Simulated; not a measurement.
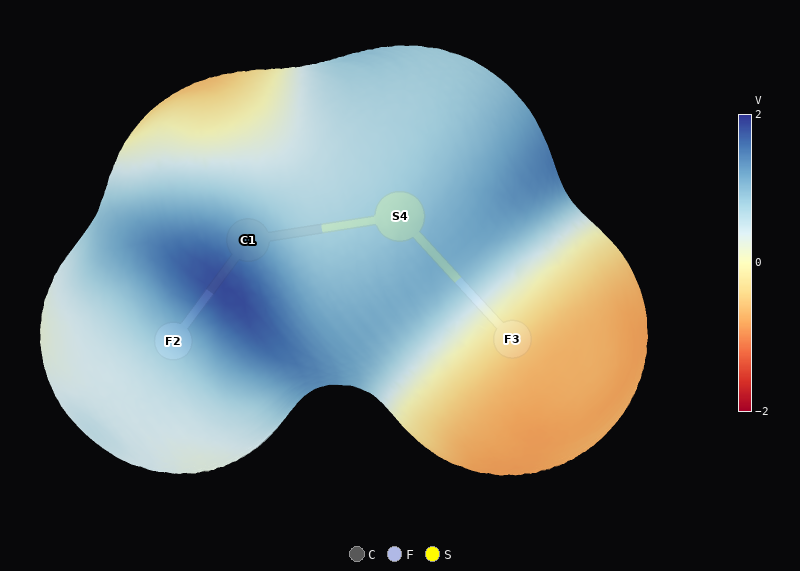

*CF2S (SMILES FC#SF). The molecular electrostatic potential painted on the density surface at 0.004 e/bohr³, seen across its widest extent; red is negative and blue positive.*

Geometry: B3LYP-D3(BJ)/def2-SVP.

Method: isolated molecule in a Gaussian basis; Kohn-Sham density functional theory, functional PBE0.

### Which sites attract a positive test charge, and which a negative one?

A positive charge is drawn to the negative regions and a negative charge to the positive ones. The most negative region (about −0.8 V) lies over F3, the most positive (about +1.8 V) over C1.

### What dipole moment does the calculation give?

Its dipole moment is 0.94 D.

The run behind this (4 atoms in its input) took 3.9 s of wall time on one thread of Intel Xeon Platinum 8375C (Ice Lake). The host was shared with other jobs. The program was a development build.
